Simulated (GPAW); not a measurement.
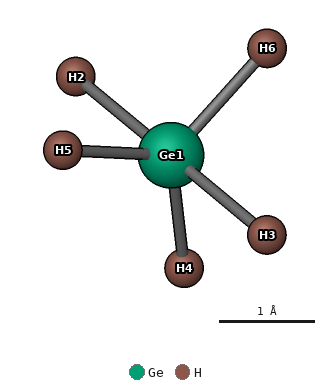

*The input geometry (ball-and-stick view, seen at a tilt; atoms are numbered from 1 in the order of the input). Sticks mark near contacts.*

Bond lengths as drawn: Ge–H 1.51 to 1.78 Å.

## Run report: GeH₅ (charge −1), property calculation

The run: property calculation of GeH₅, charge −1, multiplicity 2, SMILES [H][Ge-]([H])([H])([H])[H]. Method and program: RPBE/real-space grid, UKS, scalar-relativistic datasets (GPAW 26.7.0).

The run did not end well. The geometry comes from this level: GFN2-xTB.

The program's output:
```
__  _  _
 | _ |_)|_||  |
 |__||  | ||/\| - 26.7.0

units:  Angstrom and eV
cores:  1
OpenMP: False

Versions:
  Python: 3.12.14
  ASE:    3.29.0
  Numpy:  2.5.5
  Scipy:  1.18.1
  Libxc:  7.0.0

        _gpaw.cpython-312-aarch64-linux-gnu.so

Input parameters:
  mode=FD(),
  charge=-1,
  h=0.2,
  maxiter=94,
  occupations=Occupations(name='fermi-dirac', width=0.0, fixmagmom=True),
  xc=XC(name='RPBE')

Diagonalizing LCAO Hamiltonian
Converting LCAO to fd mode
         .--------------------------------.
        /|                                |
       / |                                |
      /  |                                |
     /   |                                |
    /    |                                |
   /     |                                |
  /      |                                |
 *       |                                |
 |       |                                |
 |       |                                |
 |       |           H                    |
 |       |         H                      |
 |       |           Ge H                 |
 |       |        H                       |
 |       |           H                    |
 |       |                                |
 |       |                                |
 |       .--------------------------------.
 |      /                                /
 |     /                                /
 |    /                                /
 |   /                                /
 |  /                                /
 | /                                /
 |/                                /
 *--------------------------------*

Atoms  # Å, Bohr magnetons
|   | symbol |        x |        y |        z |    initial magnetic moments |
|---|--------|----------|----------|----------|-----------------------------|
| 0 |     Ge | 6.267210 | 6.816730 | 7.281460 | ( 0.0000,  0.0000,  0.1667) |
| 1 |      H | 6.243560 | 6.812040 | 9.043560 | ( 0.0000,  0.0000,  0.1667) |
| 2 |      H | 6.289040 | 6.827230 | 5.500000 | ( 0.0000,  0.0000,  0.1667) |
| 3 |      H | 7.781940 | 6.828770 | 7.290540 | ( 0.0000,  0.0000,  0.1667) |
| 4 |      H | 5.500000 | 8.121900 | 7.274920 | ( 0.0000,  0.0000,  0.1667) |
| 5 |      H | 5.520500 | 5.500000 | 7.258740 | ( 0.0000,  0.0000,  0.1667) |

Unit cell  # Å
| periodic |         x |         y |         z |   lengths |    angles |
|----------|-----------|-----------|-----------|-----------|-----------|
|       no | 13.281940 |  0.000000 |  0.000000 | 13.281940 | 90.000000 |
|       no |  0.000000 | 13.621900 |  0.000000 | 13.621900 | 90.000000 |
|       no |  0.000000 |  0.000000 | 14.543560 | 14.543560 | 90.000000 |

Number of symmetries: 1
Symmetry operations  # r_c * U_cc + t_c -> r_c
|   | kind |            matrix            |
|---|------|------------------------------|
| 0 |  E   |  1, 0, 0,  0, 1, 0,  0, 0, 1 |

BZ-sampling:
  Number of BZ points: 1
  Number of IBZ points: 1

  Monkhorst-Pack size: [1, 1, 1]
  Monkhorst-Pack shift: [0, 0, 0]

K-points  # in reciprocal-cell coordinates
|   |                                coordinates |     weight |
|---|--------------------------------------------|------------|
| 0 | (  0.00000000,   0.00000000,   0.00000000) | 1.00000000 |

Uniform wave function grid shape: (np.int64(67), np.int64(67), np.int64(71))
Spin-components: 2 (collinear spins)
Bands:           9
Projectors:      20
Spin-degeneracy: 1
Datatype:        float64

  Storage: CPU
  Wave functions: 45_895_536 bytes (45_895_536 per core)

Parallelization:
  kpt:    1
  domain: 1
  band:   1

Density:
  Valence electrons: 9.0
  Components: 2
  Grid points: [68 68 72]
  Charge: -1.0  # |e|

Potential:
  Grid points: [68 68 72]

species:
  Ge:
    name:    Germanium
    Z:       32.0
    valence: 4
    core:    28
    charge:  0.0  # [|e|]
    file:    Ge.RPBE.gz
    compensation charges:
      type: gauss
      rc: 0.32  # [Å]
      lmax: 2
    cutoffs:
      filter: 1.77  # [Å]
      core: 3.42  # [Å]
    projectors
    | kind |    occ | energy [eV] | rcut [Å] |
    |------|--------|-------------|----------|
    |   4s |  2.000 |     -11.662 |    1.005 |
    |   4p |  2.000 |      -3.859 |    1.005 |
    |    s |        |      15.549 |    1.005 |
    |    p |        |      23.352 |    1.005 |
    |    d |        |       0.000 |    1.005 |

    Using partial waves for Ge as LCAO basis

  H:
    name:    Hydrogen
    Z:       1.0
    valence: 1
    core:    0
    charge:  0.0  # [|e|]
    file:    H.RPBE.gz
    compensation charges:
      type: gauss
      rc: 0.15  # [Å]
      lmax: 2
    cutoffs:
      filter: 0.85  # [Å]
      core: 0.53  # [Å]
    projectors
    | kind |    occ | energy [eV] | rcut [Å] |
    |------|--------|-------------|----------|
    |   1s |  1.000 |      -6.572 |    0.476 |
    |    s |        |      20.639 |    0.476 |
    |    p |        |       0.000 |    0.476 |

    Using partial waves for H as LCAO basis

Reference energy: -57167.054044  # eV

eigensolver:
  PPCG
  Converge bands: occupied
  niter=2

density mixing:
  MSR1-Mixer
  Pratt-step length: 0.05
  Maximum mixing coefficient: 0.75
  Old densities: 10
  SVD Regularization: 0.005
  Good broyden scale: 1.0
  Trust region scale: 1.0
  Backstep threshold: 4.0
  History deletion threshold: 6.0
  Fourier metric: weight=20.0, sigma=0.015

occupation numbers:
  Fixed magnetic moment: 1.000
  # Zero width

FastPoissonSolver using
    Stencil: 6*3+1=19 point O(h^6) finite-difference Laplacian
    FFT axes: []
    FST axes: [np.int64(0), np.int64(1), np.int64(2)]

xc functional:
  name: RPBE with 2 nearest neighbor stencil
interpolation: tri-quintic # 5. degree polynomial

Initialization done in: 2.758 s

convergence criteria:
- Maximum [total energy] change in last 3 cyles: 0.0005 eV / valence electron
- Maximum integral of absolute [dens]ity change: 0.0001 electrons / valence electron
- Maximum integral of absolute [eigenst]ate change: 4e-08 eV^2 / valence electron
maximum number of iterations: 94

SCF iterations
|iter     |     time |      energy | eigst |  dens |  magmom |
|---------|----------|-------------|-------|-------|---------|
|iter:   1| 00:00:03 |  -18.072004 | +1.04 |       |  +0.9986|
|iter:   2| 00:00:05 |  -18.358769 | +0.63 | -0.54 |  +0.9986|
|iter:   3| 00:00:07 |  -17.946489 | +0.62 | -0.54 |  +0.9996|
|iter:   4| 00:00:09 |  -18.214457 | +0.33 | -0.80 |  +0.9998|
|iter:   5| 00:00:11 |  -18.341978 | -0.18 | -1.06 |  +1.0000|
|iter:   6| 00:00:13 |  -18.383699 | -0.50 | -1.35 |  +1.0000|
|iter:   7| 00:00:15 |  -18.394332 | -0.84 | -1.91 |  +1.0000|
|iter:   8| 00:00:17 |  -18.400596 | -1.02 | -1.99 |  +1.0000|
|iter:   9| 00:00:19 |  -18.404445 | -1.26 | -2.40 |  +1.0000|
|iter:  10| 00:00:22 |  -18.406982 | -1.50 | -2.15 |  +1.0000|
|iter:  11| 00:00:24 |  -18.409396 | -1.49 | -2.10 |  +1.0000|
|iter:  12| 00:00:26 |  -18.410091c| -1.78 | -2.10 |  +1.0000|
|iter:  13| 00:00:28 |  -18.411302c| -1.89 | -1.90 |  +1.0000|
|iter:  14| 00:00:30 |  -18.410769c| -1.99 | -2.04 |  +1.0000|
|iter:  15| 00:00:32 |  -18.412437c| -2.05 | -1.81 |  +1.0000|
|iter:  16| 00:00:34 |  -18.413244c| -2.29 | -1.93 |  +1.0000|
|iter:  17| 00:00:36 |  -18.414859c| -1.99 | -1.84 |  +1.0000|
|iter:  18| 00:00:38 |  -18.416351c| -1.70 | -2.05 |  +1.0000|
|iter:  19| 00:00:40 |  -18.416753c| -1.98 | -2.31 |  +1.0000|
|iter:  20| 00:00:42 |  -18.415497c| -2.23 | -1.91 |  +1.0000|
|iter:  21| 00:00:44 |  -18.418097c| -2.16 | -1.76 |  +1.0000|
|iter:  22| 00:00:46 |  -18.416726c| -2.46 | -1.81 |  +1.0000|
|iter:  23| 00:00:48 |  -18.415762c| -2.79 | -1.85 |  +1.0000|
|iter:  24| 00:00:50 |  -18.416472c| -2.95 | -1.80 |  +1.0000|
|iter:  25| 00:00:52 |  -18.418732c| -2.42 | -1.81 |  +1.0000|
|iter:  26| 00:00:54 |  -18.418964c| -2.46 | -1.91 |  +1.0000|
|iter:  27| 00:00:56 |  -18.418761c| -2.74 | -1.88 |  +1.0000|
|iter:  28| 00:00:58 |  -18.418486c| -3.11 | -1.86 |  +1.0000|
|iter:  29| 00:01:01 |  -18.419962c| -3.00 | -1.84 |  +1.0000|
|iter:  30| 00:01:03 |  -18.423018 | -2.06 | -1.88 |  +1.0000|
|iter:  31| 00:01:05 |  -18.425407 | -1.78 | -2.13 |  +1.0000|
|iter:  32| 00:01:07 |  -18.426821c| -1.68 | -2.17 |  +1.0000|
|iter:  33| 00:01:09 |  -18.427309c| -2.11 | -2.42 |  +1.0000|
|iter:  34| 00:01:11 |  -18.427535c| -2.38 | -2.33 |  +1.0000|
|iter:  35| 00:01:13 |  -18.427204c| -2.67 | -2.10 |  +1.0000|
|iter:  36| 00:01:15 |  -18.428141c| -2.50 | -1.98 |  +1.0000|
|iter:  37| 00:01:17 |  -18.427928c| -2.66 | -2.20 |  +1.0000|
|iter:  38| 00:01:19 |  -18.428012c| -3.18 | -2.23 |  +1.0000|
|iter:  39| 00:01:21 |  -18.428384c| -2.63 | -2.20 |  +1.0000|
|iter:  40| 00:01:23 |  -18.428360c| -2.97 | -2.33 |  +1.0000|
|iter:  41| 00:01:25 |  -18.428214c| -3.33 | -2.21 |  +1.0000|
|iter:  42| 00:01:27 |  -18.428766c| -3.05 | -2.17 |  +1.0000|
|iter:  43| 00:01:29 |  -18.428329c| -2.77 | -2.32 |  +1.0000|
|iter:  44| 00:01:31 |  -18.429016c| -3.05 | -2.16 |  +1.0000|
|iter:  45| 00:01:33 |  -18.429228c| -2.59 | -2.36 |  +1.0000|
|iter:  46| 00:01:35 |  -18.429819c| -2.29 | -2.27 |  +1.0000|
|iter:  47| 00:01:37 |  -18.430422c| -2.13 | -2.42 |  +1.0000|
|iter:  48| 00:01:39 |  -18.430345c| -2.49 | -2.56 |  +1.0000|
|iter:  49| 00:01:41 |  -18.430951c| -2.37 | -2.38 |  +1.0000|
|iter:  50| 00:01:43 |  -18.430556c| -1.64 | -2.50 |  +1.0000|
|iter:  51| 00:01:45 |  -18.431318c| -1.71 | -2.25 |  +1.0000|
|iter:  52| 00:01:47 |  -18.431785c| -2.41 | -2.41 |  +1.0000|
|iter:  53| 00:01:49 |  -18.431095c| -2.26 | -2.49 |  +1.0000|
|iter:  54| 00:01:52 |  -18.431126c| -2.97 | -2.22 |  +1.0000|
|iter:  55| 00:01:54 |  -18.431951c| -2.45 | -2.21 |  +1.0000|
|iter:  56| 00:01:56 |  -18.432078c| -2.32 | -2.50 |  +1.0000|
|iter:  57| 00:01:58 |  -18.432165c| -2.63 | -2.49 |  +1.0000|
|iter:  58| 00:02:00 |  -18.432306c| -2.49 | -2.48 |  +1.0000|
|iter:  59| 00:02:02 |  -18.432495c| -2.63 | -2.63 |  +1.0000|
|iter:  60| 00:02:04 |  -18.432231c| -2.62 | -2.48 |  +1.0000|
|iter:  61| 00:02:06 |  -18.431959c| -2.72 | -2.21 |  +1.0000|
```

This output came from the following input.

The input (GeH5.py):
```python
import numpy as np
from ase import Atoms
from ase.units import Bohr
from gpaw import GPAW

# Geometry
positions_bohr = np.array(
              [[  0.000321,  -0.001984,   0.012453],
               [ -0.044371,  -0.010847,   3.342340],
               [  0.041574,   0.017858,  -3.354018],
               [  2.862746,   0.020768,   0.029612],
               [ -1.449496,   2.464430,   0.000094],
               [ -1.410756,  -2.490243,  -0.030481]])
atoms = Atoms(['Ge', 'H', 'H', 'H', 'H', 'H'], positions=positions_bohr * Bohr)
atoms.center(vacuum=5.5)
atoms.set_initial_magnetic_moments([1 / len(atoms)] * len(atoms))

# GPAW settings
calc = GPAW(mode='fd',
            h=0.2,
            xc='RPBE',
            charge=-1,
            occupations={'name': 'fermi-dirac', 'width': 0.0, 'fixmagmom': True},
            maxiter=94,
            txt='-')
atoms.calc = calc

energy = atoms.get_potential_energy()
print(f'Energy                  {energy:.5f} eV')
forces = atoms.get_forces()
print('Forces (eV/Ang)')
for symbol, f in zip(atoms.symbols, forces):
    print(f'{symbol:2} {f[0]:9.4f} {f[1]:9.4f} {f[2]:9.4f}')
```

Run as:
```bash
python GeH5.py > GeH5.log
```

Outcome:

```tsv
quantity	value
outcome	stopped at the time limit
hardware	1 thread of Arm Neoverse V2, 24 GiB of memory available, shared host
wall time	2.1 min
peak memory	1.1 GiB
```

Some settings of this run were drawn to be unusual or wrong (mult set to 2). The run was cut off by its time limit, so the output is incomplete.
